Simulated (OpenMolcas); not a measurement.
# How methods differ on CH3ClFIn (SMILES [CH3][In]([F])[Cl])

CH3ClFIn has 7 atoms, charge 0, and is taken as a singlet. As SMILES, `[CH3][In]([F])[Cl]`. The coordinates come from a PBE0-D4/def2-TZVP relaxation.

Each level gives the dipole moment (D). The values are calculated.

```
                           level           kind     program  value (D)  CPU time
    HF/def2-SVP (core potential)   Hartree–Fock  OpenMolcas       4.27      14 s
 SVWN5/def2-SVP (core potential)            LDA  OpenMolcas       3.90      36 s
  BLYP/def2-SVP (core potential)            GGA  OpenMolcas       3.79      45 s
revPBE/def2-SVP (core potential)            GGA  OpenMolcas       3.83      43 s
 M06-L/def2-SVP (core potential)       meta-GGA  OpenMolcas       4.02      52 s
r2SCAN/def2-SVP (core potential)       meta-GGA  OpenMolcas       4.04      54 s
 BHLYP/def2-SVP (core potential)  global hybrid  OpenMolcas       4.14      34 s
  PBE0/def2-SVP (core potential)  global hybrid  OpenMolcas       4.03      40 s
```

The values span 3.79 to 4.27 D. Magnitudes only. CPU times are rough (shared hosts): they show what a rung costs within a factor of a few.

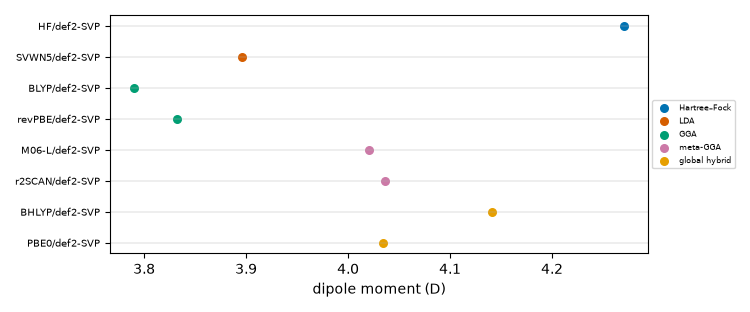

The values of the table, level by level.

Time and hardware: 8 timed runs behind this (inputs of 7 atoms) took 15 to 55 s of wall time each (median 42 s), on one thread of AMD EPYC 7R43 (Zen 3). Launch command of the longest: `pymolcas mol.inp > mol.log`. The machines were shared with other jobs.
